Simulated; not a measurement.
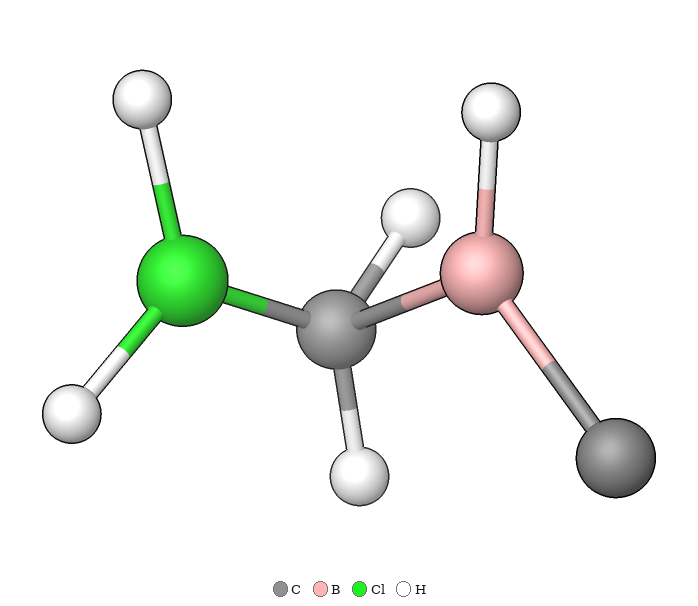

The picture shows the input geometry.

Input:

```yaml
crystal:
  periodic: [false, false, false]
  atoms:
    - {symbol: C, position_ang: [-0.145507, -1.767910, 1.713479]}
    - {symbol: C, position_ang: [-0.666788, 0.006330, -0.500603]}
    - {symbol: B, position_ang: [0.544251, -0.891289, 0.463359]}
    - {symbol: Cl, position_ang: [0.017897, 1.139271, -0.183780]}
    - {symbol: H, position_ang: [1.187895, 1.429095, -0.745925]}
    - {symbol: H, position_ang: [-0.428601, 1.969613, 0.754341]}
    - {symbol: H, position_ang: [-1.662013, -0.169128, -0.108216]}
    - {symbol: H, position_ang: [-0.368402, -0.570977, -1.387938]}
    - {symbol: H, position_ang: [1.653401, -0.940803, 0.063662]}
basis:
  gaussian: {orbitals: def2-SVP}
total_charge: 1
hamiltonian: {xc: pbe, dispersion: d4}
relax: {f_tol: 0.03, max_steps: 250}
```

It was started with:

```sh
dft run in.yaml --threads 2 --pin off --events-out ev --progress --plain --max-ram 4352MiB
```

Result (its end):

```
955 factors; their error is unknown
mean field -15330.26707834 eV, -563.3769239007 hartree, gradient 2.2e-5 eV, S^2 0.000000; 1 other end points of the search recorded, 0 dependent functions left out
the calculation of the forces begins
reference -15330.26711155 eV, -563.3769251213 hartree; 19, 19 occupied and 66, 66 virtual orbitals, 955 factors
Total energy: -15330.39885610 eV, -563.3817666440 hartree
Atom 0 at    -0.654060    -0.029699     0.380597 Å, force     0.012597     0.000678    -0.009612 eV/Å
Atom 1 at    -1.161656    -1.240112    -0.009004 Å, force    -0.009585     0.003070     0.008281 eV/Å
Atom 2 at     0.679746     0.342337    -0.187105 Å, force     0.001506    -0.011229    -0.009154 eV/Å
Atom 3 at     1.323184     2.083405     0.369155 Å, force     0.001984     0.009651     0.006278 eV/Å
Atom 4 at     2.469754     2.135431    -0.279269 Å, force    -0.000781    -0.001109     0.004455 eV/Å
Atom 5 at    -1.240402     0.601463     1.069731 Å, force    -0.006407     0.002769     0.000130 eV/Å
Atom 6 at    -2.143391    -1.600921     0.345174 Å, force     0.007351    -0.000549     0.001769 eV/Å
Atom 7 at    -0.612198    -1.906308    -0.696227 Å, force    -0.000403    -0.004546    -0.002238 eV/Å
Atom 8 at     1.471156    -0.181396    -0.924674 Å, force    -0.006262     0.001266     0.000090 eV/Å
Dipole moment:     0.350153     0.060826    -0.176479 e Å
```

Cost: the run behind this (9 atoms in its input) needed 64 s of wall time on 2 threads of AMD EPYC 7B13. The host was shared with other jobs. The program was a development build.
